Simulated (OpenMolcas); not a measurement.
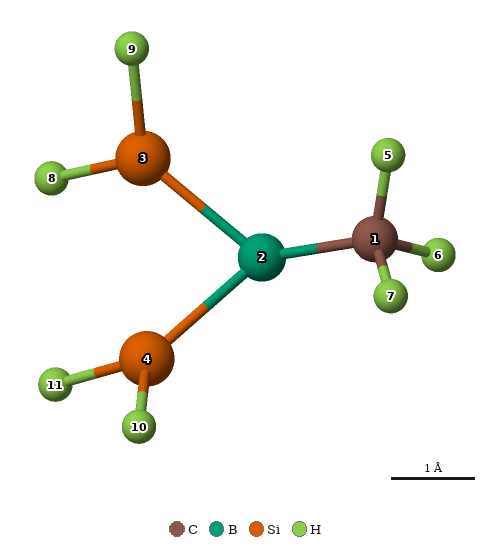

Fig. 1: The structure as given in the input (ball-and-stick view, seen at a tilt; atoms are numbered from 1 in the order of the input).

# Excited-state calculation, with input and output: CH7BSi2 (part 1 of 3)

CH7BSi2, computed with CASSCF/6-31G*, PCM solvent acetonitrile (OpenMolcas 26.06).

The geometry comes from this level: PBE0-D4/def2-TZVP.

**Output**
```
--- Start Module: gateway ---

                                              &GATEWAY

                       available to each process: 1.9 GB of memory, 1 thread

++    Symmetry information:
      ---------------------

                    Character Table for C1

                             E
                    a        1  x, y, xy, Rz, z, xz, Ry, yz, Rx, I
--

++    Basis set information:
      ----------------------

      Basis set label: C.6-31G**....

      Electronic valence basis set:
      ------------------
      Associated Effective Charge   6.000000 au
      Associated Actual Charge      6.000000 au
      Nuclear Model: Point charge

      Shell  nPrim  nBasis  Cartesian Spherical Contaminant
         s      10       3        X
         p       4       2        X
         d       1       1        X

      Basis set label: B.6-31G**....

      Electronic valence basis set:
      ------------------
      Associated Effective Charge   5.000000 au
      Associated Actual Charge      5.000000 au
      Nuclear Model: Point charge

      Shell  nPrim  nBasis  Cartesian Spherical Contaminant
         s      10       3        X
         p       4       2        X
         d       1       1        X

      Basis set label: SI.6-31G**....

      Electronic valence basis set:
      ------------------
      Associated Effective Charge  14.000000 au
      Associated Actual Charge     14.000000 au
      Nuclear Model: Point charge

      Shell  nPrim  nBasis  Cartesian Spherical Contaminant
         s      16       4        X
         p      10       3        X
         d       1       1        X

      Basis set label: H.6-31G....

      Electronic valence basis set:
      ------------------
      Associated Effective Charge   1.000000 au
      Associated Actual Charge      1.000000 au
      Nuclear Model: Point charge

      Shell  nPrim  nBasis  Cartesian Spherical Contaminant
         s       4       2        X
--

++    Molecular structure info:
      -------------------------

                    ************************************************
                    **** Cartesian Coordinates / bohr, angstrom ****
                    ************************************************

     Center  Label                x              y              z                     x              y              z
        1      C1              -0.498699       3.389224       0.188028             -0.263900       1.793500       0.099500
        2      B2              -0.851511       0.459203      -0.031369             -0.450600       0.243000      -0.016600
        3      SI3              0.035527      -2.170539       2.266538              0.018800      -1.148600       1.199400
        4      SI4              0.397409      -1.857412      -2.492171              0.210300      -0.982900      -1.318800
        5      H5               0.312939       4.009621       1.981945              0.165600       2.121800       1.048800
        6      H6              -2.402409       4.212389       0.096565             -1.271300       2.229100       0.051100
        7      H7               0.568808       4.229207      -1.366272              0.301000       2.238000      -0.723000
        8      H8              -0.905557      -4.802361       2.091927             -0.479200      -2.541300       1.107000
        9      H9               1.657101      -1.843239       4.542713              0.876900      -0.975400       2.403900
       10      H10              2.341371      -1.252510      -4.434431              1.239000      -0.662800      -2.346600
       11      H11             -0.531391      -4.480919      -2.804732             -0.281200      -2.371200      -1.484200

                    ***************************************
                    *    InterNuclear Distances / bohr    *
                    ***************************************

               1 C1            2 B2            3 SI3           4 SI4           5 H5            6 H6
    1 C1       0.000000
    2 B2       2.959329        0.000000
    3 SI3      5.959578        3.603160        0.000000
    4 SI4      5.959334        3.603061        4.782710        0.000000
    5 H5       2.064409        4.244389        6.192926        7.378816        0.000000
    6 H6       2.076073        4.063010        7.168966        7.168194        3.311930        0.000000
    7 H7       2.064216        4.244078        7.378242        6.192250        3.365151        3.311843
    8 H8       8.419764        5.674096        2.800466        5.602178        8.896508        9.353488
    9 H9       7.140687        5.702333        2.813823        7.146790        6.528420        8.539231
   10 H10      7.139945        5.701878        7.145815        2.813764        8.542508        8.538061
   11 H11      8.420025        5.674400        5.601519        2.800563        9.783375        9.353706

               7 H7            8 H8            9 H9           10 H10          11 H11
    7 H7       0.000000
    8 H8       9.782746        0.000000
    9 H9       8.542545        4.618438        0.000000
   10 H10      6.527236        8.107856        9.022544        0.000000
   11 H11      8.896398        4.921442        8.107514        4.618582        0.000000

                    *******************************************
                    *    InterNuclear Distances / angstrom    *
                    *******************************************

               1 C1            2 B2            3 SI3           4 SI4           5 H5            6 H6
    1 C1       0.000000
    2 B2       1.566010        0.000000
    3 SI3      3.153673        1.906710        0.000000
    4 SI4      3.153544        1.906658        2.530901        0.000000
    5 H5       1.092438        2.246034        3.277155        3.904701        0.000000
    6 H6       1.098610        2.150052        3.793654        3.793245        1.752598        0.000000
    7 H7       1.092336        2.245869        3.904397        3.276797        1.780761        1.752552
    8 H8       4.455547        3.002602        1.481943        2.964545        4.707829        4.949653
    9 H9       3.778689        3.017545        1.489011        3.781918        3.454691        4.518767
   10 H10      3.778296        3.017304        3.781403        1.488980        4.520501        4.518148
   11 H11      4.455685        3.002763        2.964196        1.481994        5.177139        4.949768

               7 H7            8 H8            9 H9           10 H10          11 H11
    7 H7       0.000000
    8 H8       5.176806        0.000000
    9 H9       4.520520        2.443972        0.000000
   10 H10      3.454065        4.290493        4.774525        0.000000
   11 H11      4.707771        2.604315        4.290312        2.444048        0.000000

                    **************************************
                    *    Valence Bond Angles / degree    *
                    **************************************
                          Atom centers                 Phi
                      2 B2       1 C1       5 H5       114.13
                      2 B2       1 C1       6 H6       106.26
                      2 B2       1 C1       7 H7       114.12
                      5 H5       1 C1       6 H6       106.24
                      5 H5       1 C1       7 H7       109.19
                      6 H6       1 C1       7 H7       106.24
                      8 H8       3 SI3      9 H9       110.70
                     10 H10      4 SI4     11 H11      110.70
--

            Nuclear Potential Energy            181.47642839 au

--- Stop Module: gateway /rc=_RC_ALL_IS_WELL_ ---

--- Start Module: seward ---

                                              &SEWARD

                       available to each process: 1.9 GB of memory, 1 thread

               SEWARD will generate:
                  Multipole Moment integrals up to order  2
                  Kinetic Energy integrals
                  Nuclear Attraction integrals (point charge)
                  One-Electron Hamiltonian integrals
                  Velocity integrals
                  Reaction Field integrals (PCM)
                  Orbital angular momentum around ( -0.0255  -0.7776  -0.0499 )
                  Velocity quadrupole around ( -0.0255  -0.7776  -0.0499 )
                  RI decomposed two-electron repulsion integrals stored Cholesky style
                   - acCD auxiliary basis
                   - CD Threshold:   1.00E-04

                   Integrals are discarded if absolute value <: 1.00E-14
                   Integral cutoff threshold is set to       <: 1.00E-16

            Nuclear Potential Energy            181.47642839 au

      Basis set specifications :
      Symmetry species         a
      Basis functions           82

--- Stop Module: seward /rc=_RC_ALL_IS_WELL_ ---
--- Module seward spent 1 second ---

--- Start Module: rasscf ---

                                              &RASSCF

                       available to each process: 1.9 GB of memory, 1 thread

      Header of the ONEINT file:
      --------------------------

      OrdInt status: non-squared

      Cartesian coordinates in angstrom:
      -----------------------------------------------------
      No.  Label        X            Y            Z
      -----------------------------------------------------
       1   C1        -0.26390000   1.79350000   0.09950000
       2   B2        -0.45060000   0.24300000  -0.01660000
       3   SI3        0.01880000  -1.14860000   1.19940000
       4   SI4        0.21030000  -0.98290000  -1.31880000
       5   H5         0.16560000   2.12180000   1.04880000
       6   H6        -1.27130000   2.22910000   0.05110000
       7   H7         0.30100000   2.23800000  -0.72300000
       8   H8        -0.47920000  -2.54130000   1.10700000
       9   H9         0.87690000  -0.97540000   2.40390000
      10   H10        1.23900000  -0.66280000  -2.34660000
      11   H11       -0.28120000  -2.37120000  -1.48420000
      -----------------------------------------------------
      Nuclear repulsion energy =  181.47642839

++    Wave function specifications:
      -----------------------------

      Number of closed shell electrons          40
      Number of electrons in active shells       6
      Max number of holes in RAS1 space          0
      Max nr of electrons in RAS3 space          0
      Number of inactive orbitals               20
      Number of active orbitals                  5
      Number of secondary orbitals              57
      Spin quantum number                      0.0
      State symmetry                             1
--

++    Orbital specifications:
      -----------------------

      Symmetry species                           1
                                                 a
      Frozen orbitals                            0
      Inactive orbitals                         20
      Active orbitals                            5
      RAS1 orbitals                              0
      RAS2 orbitals                              5
      RAS3 orbitals                              0
      Secondary orbitals                        57
      Deleted orbitals                           0
      Number of basis functions                 82
--

++    CI expansion specifications:
      ----------------------------

      Number of CSFs                            50
      Number of spin combinations               55
      Number of determinants                   100
      Number of root(s) required                 5
      Root chosen for geometry opt.              5
      CI roots used                              1     2     3     4     5
      weights                                0.200 0.200 0.200 0.200 0.200
      highest root included in the CI            5
      max. size of the explicit Hamiltonian     50
--

++    Optimization specifications:
      ----------------------------

      RASSCF algorithm: LK RI/DF
      Maximum number of macro iterations       200
      Maximum number of SX iterations          100
      Threshold for RASSCF energy            1.000E-08
      Threshold for max MO rotation          1.000E-01
      Threshold for max BLB element          1.000E-04
      Level shift parameter                  5.000E-01
      Make Quasi-Newton update

      Polarizable Continuum Model (PCM) activated
      Solvent: acetonitrile
      Version: Dielectric
      Average area for surface element on the cavity boundary: 0.4000 angstrom^2
      Minimum radius for added spheres: 0.2000 angstrom
      Calculation type: equilibrium

      Reaction field from state:            1
--

      The MO-coefficients are taken from the file:
      step2.RasOrb
      Title: RASSCF average (pseudo-natural) orbitals

      Total molecular charge    0.00

      ************************************************************************************************************************
      *                                            Wave function control section                                             *
      ************************************************************************************************************************

                                         RASSCF iterations: Energy and convergence statistics
                                         ----------------------------------------------------
```

The OpenMolcas run behind this (11 atoms in its input) took 62 s of wall time on one thread of Intel Xeon Platinum 8259CL (Skylake/Cascade Lake). Launch command: `pymolcas step7.inp > step7.log`. The host was shared, so the time is rough.
